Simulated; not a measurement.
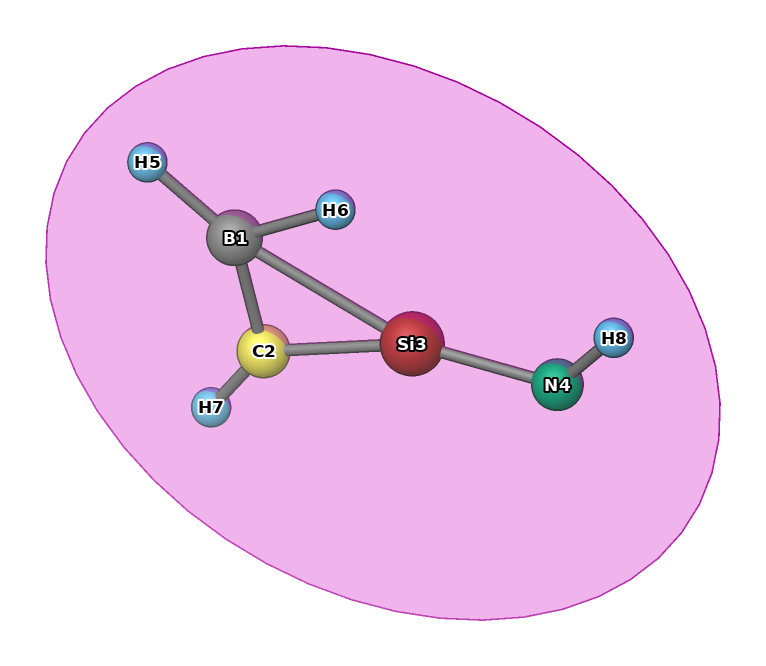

A disc through the centre of mass is drawn in. Depth is shown by fading: the farther an atom, the more it takes the colour of the background. The geometry was computed by an optimisation with PBE-D4/def2-SVP. No frequency run is at hand to confirm it as a minimum.

Is the plane of the disc a mirror plane of the structure?

Yes. The reflection leaves B1, C2, Si3, N4, H5, H6, H7, H8 in place. The point group is Cs.

The calculation behind this (8 atoms in its input) took 22 s of wall time on 2 threads of Intel Xeon 6975P-C. The host was shared, so the time is rough. The program was a development build.
